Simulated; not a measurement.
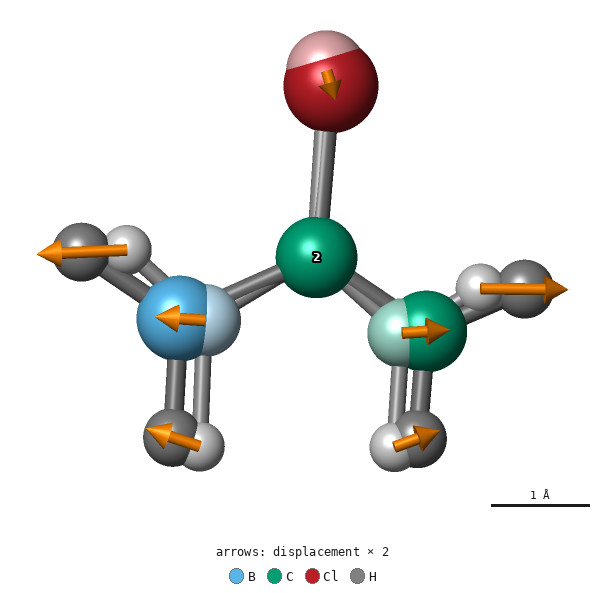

A relaxation of C2H4BCl. The starting structure is drawn faded, the final one solid; orange arrows show the displacements, 2 times their true length. The two geometries are superimposed by the best rigid fit.

A ball-and-stick model, seen face on.



All numbers below come from an electronic-structure code, RKS PBE-D4/def2-SVP.

Input
```yaml
crystal:
  periodic: [false, false, false]
  atoms:
    - {symbol: B, position_ang: [-0.323822, 0.979124, -0.266632]}
    - {symbol: C, position_ang: [-0.232059, -0.342373, -0.266314]}
    - {symbol: C, position_ang: [0.588265, -0.640328, 0.567050]}
    - {symbol: Cl, position_ang: [-1.221850, -1.485791, -1.380962]}
    - {symbol: H, position_ang: [-1.054012, 1.245099, -1.010106]}
    - {symbol: H, position_ang: [0.370633, 1.737256, 0.512660]}
    - {symbol: H, position_ang: [0.670428, -1.565944, 0.584990]}
    - {symbol: H, position_ang: [1.202416, 0.072957, 1.259314]}
basis:
  gaussian: {orbitals: def2-SVP}
hamiltonian: {xc: pbe, dispersion: d4}
relax: {f_tol: 0.03, max_steps: 250}
```

Run as
```bash
dft run in.yaml --threads 2 --pin off --events-out ev --progress --plain --max-ram 4352MiB
```

Which element moves most?

Answer. Hydrogen: up to 0.47 Å, against 0.26 Å for boron.

What happened in the run?

Answer. The atom that moves furthest after the best rigid fit is H5 (0.47 Å). By element the largest moves are H 0.47 Å, B 0.26 Å, C 0.25 Å, Cl 0.16 Å. Some distances before and after: B1–C3 2.037 → 2.545 Å, B1–C2 1.325 → 1.547 Å, C3–H7 0.929 → 1.102 Å, C2–C3 1.207 → 1.359 Å. Bond angles that change, for instance: B1–C2–C3 107.1° → 122.2°, C2–B1–H5 107.1° → 122.1°, C2–C3–H7 108.6° → 122.9°. After 5 geometry steps the energy has fallen by 409.3 kJ/mol. The largest force component goes from 10 to 0.021 eV/Å. The run took 7 s on 2 threads of Intel Xeon 6975P-C (shared host).
